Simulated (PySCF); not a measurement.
# NH3 (ammonia) at HF/def2-SVP (max memory mb 1860)

Aim: the vertical singlet–triplet gap of NH3 (ammonia) at HF/def2-SVP (max memory mb 1860), from 2 runs. The job is set up through a Python script.

The results are computed with PySCF 2.14.0.

### Step 1. The structure to begin with

NH3: 4 atoms, total charge 0, spin state singlet. As SMILES, `N`. The shape is that of a PBE0-D4/def2-TZVP optimisation.

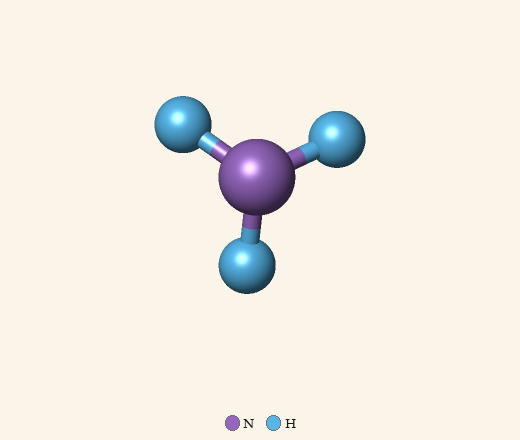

The structure, seen from a chosen angle (nitrogen purple, hydrogen blue).

### Step 2. A single-point energy at HF/def2-SVP (max memory mb 1860)

job.py reads:

```python
# N
from pyscf import gto

system = gto.M(
    atom=[
    ('N', (-0.069910, 0.249470, 0.110930)),
    ('H', (0.490470, -0.301820, 0.749180)),
    ('H', (-0.887480, -0.301940, -0.118910)),
    ('H', (0.466920, 0.354280, -0.741200)),
],
    charge=0,
    basis='def2-svp',
    max_memory=1860,
    verbose=4,
)

mf = system.RHF()
mf.conv_tol = 1e-10
mf.kernel()
if not mf.converged:
    mf = mf.newton().run(mf.mo_coeff, mf.mo_occ)

e_tot = mf.e_tot
print('Final energy', e_tot)
```

On the command line:

```bash
$ OMP_NUM_THREADS=1 python job.py
```

Log:

```text
PySCF version 2.14.0

[INPUT] num. atoms = 4
[INPUT] num. electrons = 10
[INPUT] charge = 0
[INPUT] spin (= nelec alpha-beta = 2S) = 0
[INPUT] symmetry False subgroup None
[INPUT] Mole.unit = angstrom
[INPUT] Symbol           X                Y                Z      unit          X                Y                Z       unit  Magmom
[INPUT]  1 N     -0.069910000000   0.249470000000   0.110930000000 AA   -0.132110753368   0.471429976295   0.209627318998 Bohr   0.0
[INPUT]  2 H      0.490470000000  -0.301820000000   0.749180000000 AA    0.926853972315  -0.570357138916   1.415745018002 Bohr   0.0
[INPUT]  3 H     -0.887480000000  -0.301940000000  -0.118910000000 AA   -1.677094141029  -0.570583906051  -0.224707333472 Bohr   0.0
[INPUT]  4 H      0.466920000000   0.354280000000  -0.741200000000 AA    0.882350922082   0.669492171411  -1.400665003528 Bohr   0.0

nuclear repulsion = 11.9495390170729
number of shells = 15
number of NR pGTOs = 45
number of NR cGTOs = 29
basis = def2-svp
ecp = {}

******** <class 'pyscf.scf.hf.RHF'> ********
method = RHF
initial guess = minao
damping factor = 0
level_shift factor = 0
DIIS = <class 'pyscf.scf.diis.CDIIS'>
diis_start_cycle = 1
diis_space = 8
diis_damp = 0
SCF conv_tol = 1e-10
SCF conv_tol_grad = None
SCF max_cycles = 50
direct_scf = True
direct_scf_tol = 1e-13
Set gradient conv threshold to 1e-05
Initial guess from minao.
init E= -55.984520282341
  HOMO = -0.323652219008991  LUMO = 0.117980430675963  gap/eV = 12.01744
cycle= 1 E= -56.1347279389899  delta_E= -0.15  |g|= 0.235  |ddm|= 1.57
  HOMO = -0.393387829219603  LUMO = 0.174333019689785  gap/eV = 15.44847
cycle= 2 E= -56.1474195741805  delta_E= -0.0127  |g|= 0.0724  |ddm|= 0.213
  HOMO = -0.426227097804659  LUMO = 0.174983829920449  gap/eV = 16.35978
cycle= 3 E= -56.1485901086759  delta_E= -0.00117  |g|= 0.0226  |ddm|= 0.0624
  HOMO = -0.417931575521502  LUMO = 0.177843805106103  gap/eV = 16.21187
cycle= 4 E= -56.1487383868144  delta_E= -0.000148  |g|= 0.00481  |ddm|= 0.02
  HOMO = -0.419168262697209  LUMO = 0.177548430226156  gap/eV = 16.23749
cycle= 5 E= -56.1487506724123  delta_E= -1.23e-05  |g|= 0.00113  |ddm|= 0.00817
  HOMO = -0.419458960298863  LUMO = 0.177484994140988  gap/eV = 16.24367
cycle= 6 E= -56.1487519658422  delta_E= -1.29e-06  |g|= 0.000281  |ddm|= 0.00363
  HOMO = -0.419502030359685  LUMO = 0.177474489447874  gap/eV = 16.24456
cycle= 7 E= -56.1487520483527  delta_E= -8.25e-08  |g|= 2.71e-05  |ddm|= 0.00119
  HOMO = -0.41949554914535  LUMO = 0.177474776061372  gap/eV = 16.24439
cycle= 8 E= -56.1487520488822  delta_E= -5.29e-10  |g|= 4.03e-06  |ddm|= 9.89e-05
  HOMO = -0.4194944747735  LUMO = 0.177475114133077  gap/eV = 16.24437
cycle= 9 E= -56.1487520488927  delta_E= -1.05e-11  |g|= 4.39e-07  |ddm|= 1.18e-05
  HOMO = -0.419494478477457  LUMO = 0.177475075886511  gap/eV = 16.24437
Extra cycle  E= -56.1487520488927  delta_E= 2.84e-14  |g|= 1.57e-07  |ddm|= 6.2e-07
converged SCF energy = -56.1487520488927
Final energy -56.148752048892675
```

Run time: 0.6 s. Hardware: 1 thread of Arm Neoverse V2, shared host; peak memory 0.12 GiB.

### Step 3. The triplet

input.xyz reads:

```xyz
4
H3N
N     -0.069910     0.249470     0.110930
H      0.490470    -0.301820     0.749180
H     -0.887480    -0.301940    -0.118910
H      0.466920     0.354280    -0.741200
```

calc.py reads:

```python
from pyscf import gto, scf

system = gto.Mole()
system.atom = 'input.xyz'
system.basis = 'def2-svp'
system.max_memory = 1860
system.spin = 2
system.verbose = 3
system.build()

mf = scf.UHF(system)
mf.conv_tol = 1e-10
mf.kernel()
if not mf.converged:
    mf = mf.newton().run(mf.mo_coeff, mf.mo_occ)

e_tot = mf.e_tot
print('E = %.10f Eh' % e_tot)
```

On the command line:

```bash
$ OMP_NUM_THREADS=1 python calc.py
```

Log:

```text
WARN: HOMO 0.117980430675963 >= LUMO -0.323652219008991

converged SCF energy = -55.9149182327267  <S^2> = 2.0051218  2S+1 = 3.0034126
E = -55.9149182327 Eh
```

It took 0.5 s on 1 thread of Arm Neoverse V2, shared host; peak memory 0.099 GiB.

### Step 4. Outcome

At HF/def2-SVP (max memory mb 1860):

```
                                        quantity         value
                           singlet: total energy  -56.14875 Eh
                          singlet: dipole moment        1.77 D
                            singlet: HOMO energy     -11.42 eV
                            singlet: LUMO energy       4.83 eV
                          singlet: HOMO–LUMO gap      16.24 eV
                           triplet: total energy  -55.91492 Eh
                          triplet: dipole moment        0.89 D
     triplet: HOMO energy (highest over α and β)      -2.99 eV
      triplet: LUMO energy (lowest over α and β)       0.23 eV
                                   triplet: ⟨S²⟩         2.005
vertical energy of the triplet above the singlet      6.363 eV
```

What this shows: At this shape the triplet lies 6.36 eV (614 kJ/mol) above the singlet.
